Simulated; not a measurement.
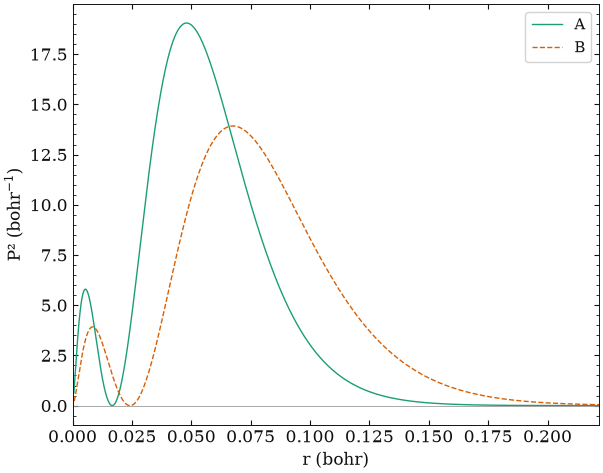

Two nuclei with the same 11 electrons, [Ne] 3s1 (high spin), were computed: Hf⁶¹⁺; U⁸¹⁺. Method: scalar-relativistic Kohn-Sham, BLYP, spin-polarised, spherical densities, finite nucleus; computed with the in-house radial solver.

The plot shows P² of the 2s up orbital in both runs (large components where relativistic).

Assign A and B.

A is U⁸¹⁺ (⟨r⟩ = 0.0566 bohr, eigenvalue −29.49 keV); B is Hf⁶¹⁺ (⟨r⟩ = 0.0792 bohr, eigenvalue −16.05 keV). The larger nuclear charge pulls the orbital in.

Cost: two timed runs behind this needed 0.12 s of wall time each, on one thread (processor not recorded).
